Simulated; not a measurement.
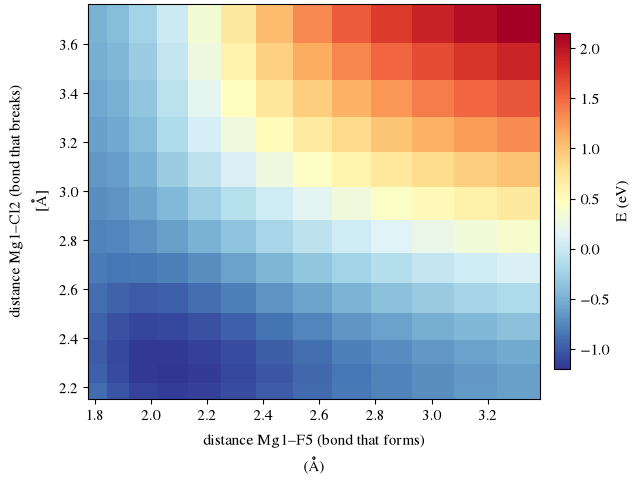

Energy landscape of the reacting system Cl₂FHMg (fragments Cl₂Mg + FH where the first distance is long, ClFMg + ClH where the second is long). The first coordinate is: distance Mg1–F5 (bond that forms); the second: distance Mg1–Cl2 (bond that breaks). Relaxed at each point: all other coordinates. Grid: 13 × 13 points. Points are written as (first, second). Energies: eV, counted from a guessed transition structure relaxed with its forming and breaking bonds held. The reference is spin-restricted, so regions where a bond is pulled apart into radicals lie too high. Method: RKS PBE0-D4/def2-SVP.

In the figure: one coloured cell a grid point. 

Q: Describe this landscape.

A: The lowest grid point is at (2.074 Å, 2.254 Å), −1.20 eV from a guessed transition structure relaxed with its forming and breaking bonds held. It is the only kind of minimum in the scanned range. The highest grid point, (3.309 Å, 3.687 Å), lies 3.35 eV above the lowest.

The values on the grid:

```csv
"second ↓, first →",1.809,1.876,1.969,2.074,2.189,2.311,2.440,2.574,2.713,2.856,3.003,3.154,3.309
3.687,−0.48,−0.42,−0.24,0.03,0.35,0.71,1.05,1.33,1.56,1.75,1.90,2.04,2.15
3.532,−0.52,−0.46,−0.29,−0.03,0.28,0.61,0.91,1.14,1.34,1.52,1.66,1.78,1.89
3.381,−0.56,−0.50,−0.34,−0.10,0.20,0.48,0.72,0.93,1.11,1.26,1.40,1.51,1.61
3.234,−0.60,−0.55,−0.41,−0.18,0.08,0.31,0.51,0.69,0.85,0.99,1.12,1.22,1.31
3.091,−0.66,−0.61,−0.48,−0.29,−0.08,0.11,0.28,0.44,0.58,0.71,0.82,0.92,1.01
2.952,−0.72,−0.68,−0.58,−0.43,−0.28,−0.12,0.03,0.18,0.31,0.42,0.53,0.62,0.69
2.818,−0.78,−0.76,−0.70,−0.61,−0.49,−0.36,−0.22,−0.09,0.03,0.14,0.23,0.32,0.39
2.689,−0.83,−0.85,−0.85,−0.80,−0.71,−0.59,−0.47,−0.35,−0.23,−0.14,−0.05,0.03,0.10
2.567,−0.90,−0.96,−0.99,−0.97,−0.90,−0.80,−0.69,−0.58,−0.48,−0.38,−0.30,−0.23,−0.17
2.452,−0.96,−1.06,−1.11,−1.11,−1.05,−0.97,−0.87,−0.77,−0.67,−0.59,−0.51,−0.45,−0.39
2.347,−0.99,−1.11,−1.18,−1.19,−1.15,−1.07,−0.98,−0.89,−0.80,−0.72,−0.65,−0.59,−0.54
2.254,−0.97,−1.09,−1.18,−1.20,−1.17,−1.11,−1.02,−0.94,−0.86,−0.78,−0.72,−0.66,−0.61
2.187,−0.91,−1.04,−1.13,−1.16,−1.14,−1.08,−1.00,−0.92,−0.84,−0.77,−0.71,−0.65,−0.60
```

The whole map (169 points run) took 15 min on 1 thread of Intel(R) Xeon(R) 6975P-C (Granite Rapids), on a shared host.
